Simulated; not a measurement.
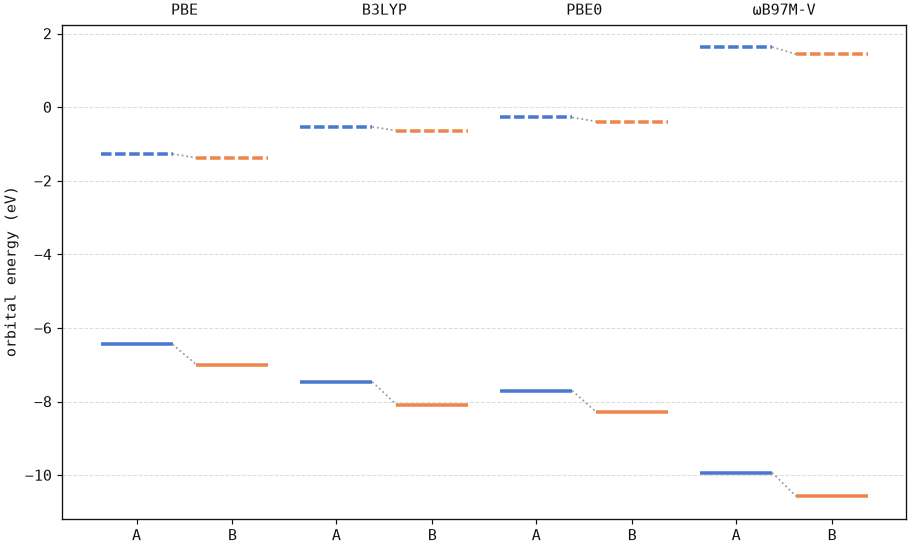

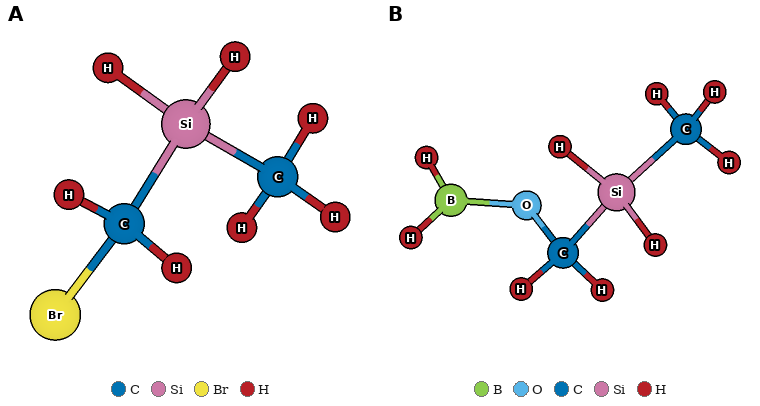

One change: A, C₂H₇BrSi (SMILES C[SiH2]CBr), becomes B, C₂H₉BOSi (SMILES BOC[SiH2]C). Br on C is replaced by BH₂O (bound through O). HOMO (solid) and LUMO (dashed) computed in def2-TZVPP at PBE0-D4/def2-TZVP geometries, both minima by their frequencies, gas phase. Empty levels above zero depend strongly on the basis.

### What does the change do to HOMO and LUMO?

PBE: the HOMO falls by 0.55 eV, the LUMO falls by 0.11 eV, and the separation goes from 5.18 to 5.62 eV. B3LYP: the HOMO falls by 0.62 eV, the LUMO falls by 0.10 eV, and the separation goes from 6.93 to 7.45 eV. PBE0: the HOMO falls by 0.58 eV, the LUMO falls by 0.11 eV, and the separation goes from 7.43 to 7.90 eV. ωB97M-V: the HOMO falls by 0.64 eV, the LUMO falls by 0.20 eV, and the separation goes from 11.57 to 12.01 eV.

### Do the functionals agree on the effect?

They agree on the direction for both levels; the HOMO shift lies between −0.64 and −0.55 eV and the LUMO shift between −0.20 and −0.10 eV, while the separations themselves differ by up to 6.4 eV between functionals.

Known limits of this run: one conformer of each flexible molecule.
